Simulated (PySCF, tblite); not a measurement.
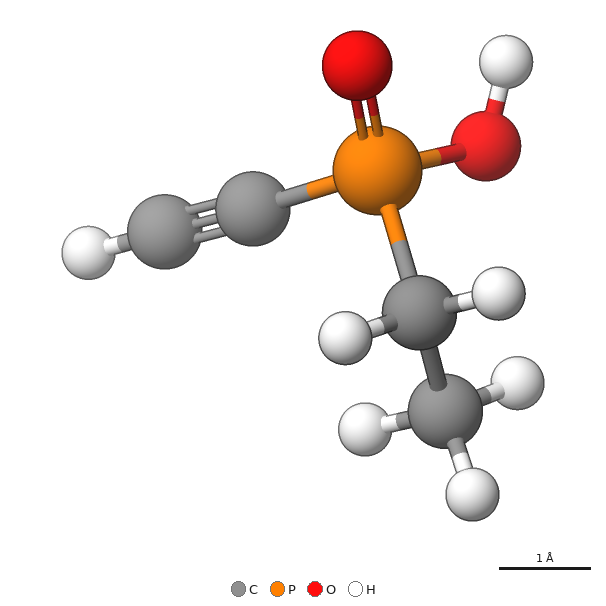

Rendered structure (ball-and-stick style). Double and triple bonds are drawn as two and three sticks.

The computed structure is the end point of a GFN2-xTB optimisation. A GFN2-xTB frequency run at this geometry shows a minimum.

**Count the atoms of each element.**

C₄H₇O₂P, 14 atoms: 4 carbon, 7 hydrogen, 2 oxygen and 1 phosphorus.

**Name some functional groups or characteristic bonds that it holds.**

Among them: alkyne.

**Does it have rings?**

It has no ring.

More results for the same structure follow; atom numbers are the same in all pictures, views and colours differ.

### Shape

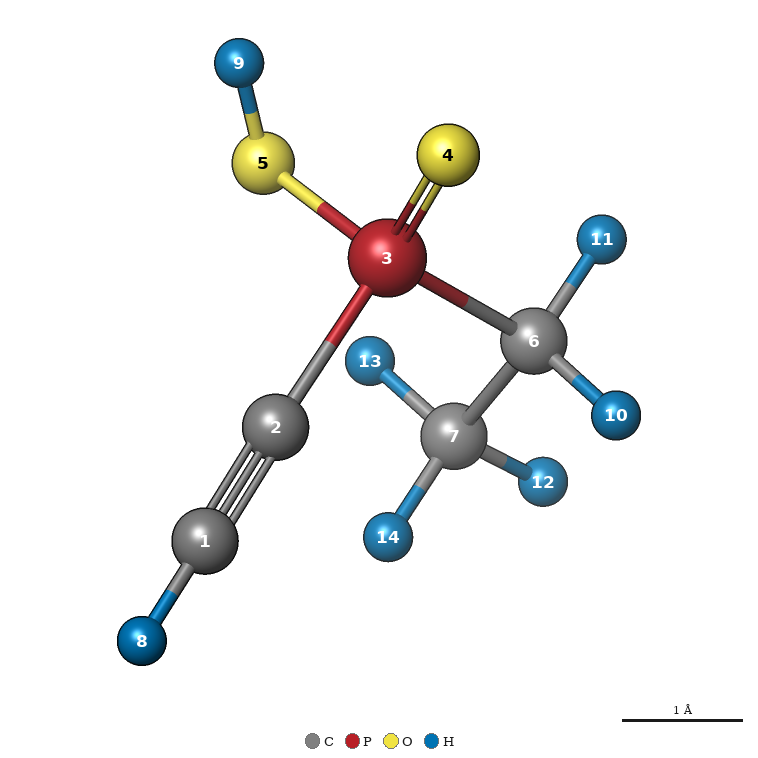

A GFN2-xTB frequency run at this geometry shows a minimum.

**How are the neighbours of atom 5 arranged?**

O5 has 2 neighbours (P3 at 1.61, H9 at 0.96 Å); the arrangement is bent.

**What is the geometry at C2?**

C2 has 2 neighbours (C1 at 1.20, P3 at 1.78 Å); the arrangement is linear.

**What is the geometry at C1?**

C1 has 2 neighbours (C2 at 1.20, H8 at 1.05 Å); the arrangement is linear.

**How are the neighbours of atom 7 arranged?**

C7 has 4 neighbours (C6 at 1.52, H12 at 1.09, H13 at 1.09, H14 at 1.09 Å); the arrangement is tetrahedral.

**Which bond is the longest?**

P3–C6, 1.828 Å.

**What is the dihedral angle O5–P3–C6–C7?**

53° in size, that is gauche.

### Electronic properties

A GFN2-xTB frequency run at this geometry shows a minimum. Method: PBE0/pcSseg-1, gas phase (PySCF 2.14.0).

**Estimate the HOMO energy (Kohn–Sham orbital).**

−8.19 eV.

**Estimate the LUMO energy (Kohn–Sham orbital).**

−0.32 eV.

**What is the dipole moment?**

2.91 D.

### NMR shielding

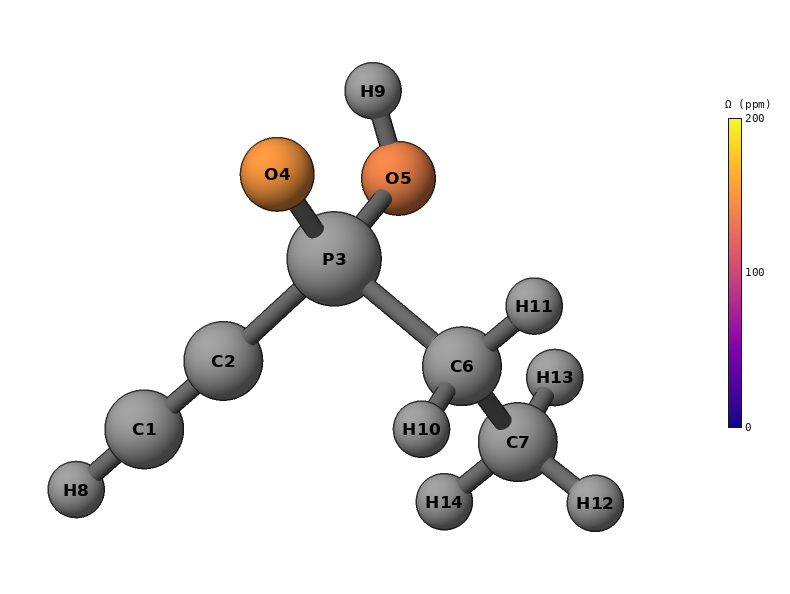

The O atoms are coloured by the span of their shielding tensor. A GFN2-xTB frequency run at this geometry shows a minimum. Method: GIAO PBE0/pcSseg-1 NMR shielding, non-relativistic, gas phase (PySCF 2.14.0). Principal shieldings σ11 ≤ σ22 ≤ σ33, span Ω = σ33 − σ11, skew κ = 3(σiso − σ22)/Ω.

Give the shielding tensors of the O atoms.

```
atom    σ11    σ22    σ33   σiso      Ω      κ
  O4  111.7  134.3  262.6  169.5  151.0   0.70
  O5  148.0  229.5  289.3  222.2  141.3  −0.15
```

Shieldings and span in ppm.

### Charges

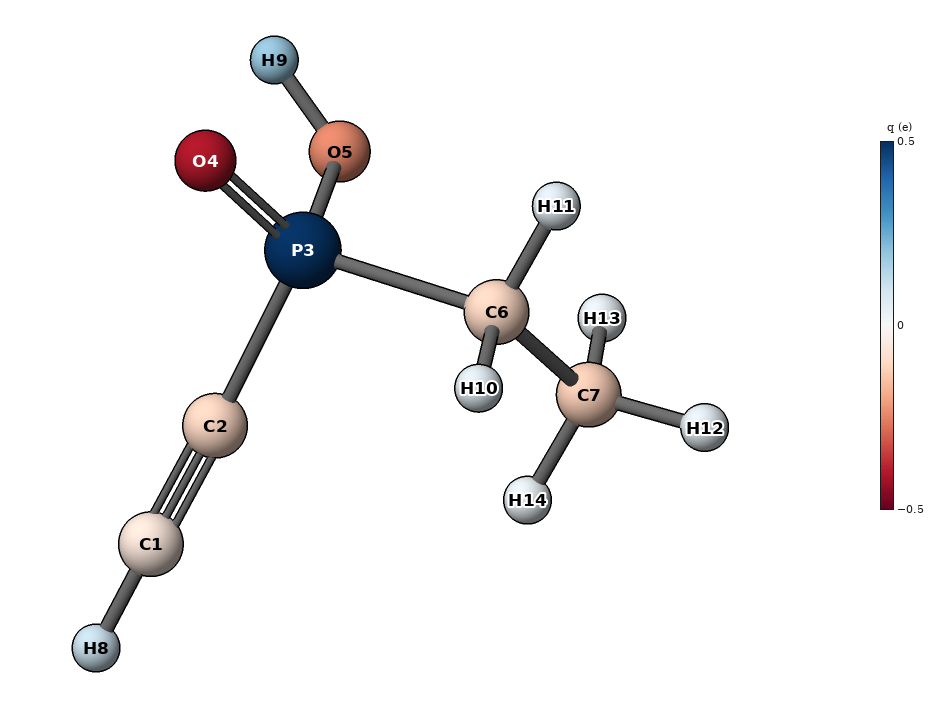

Atoms are coloured by their Hirshfeld charges. A GFN2-xTB frequency run at this geometry shows a minimum. Level of theory: PBE0/pcSseg-1, gas phase (PySCF 2.14.0).

Give the Hirshfeld charges atom by atom.

```
atom  value (e)
  C1      −0.06
  C2      −0.10
  P3       0.49
  O4      −0.40
  O5      −0.24
  C6      −0.11
  C7      −0.12
  H8       0.11
  H9       0.19
 H10       0.05
 H11       0.06
 H12       0.05
 H13       0.04
 H14       0.04
```

The geometry is semi-empirical. Around P such bond lengths and angles can be off by a tenth of an ångström or more and by several degrees, and values that hang on the shape move with them.

Time and hardware: one of the runs behind this, the PBE0/pcSseg-1 NMR shielding run (14 atoms in its input), needed 76 s of wall time on one thread (processor not recorded).
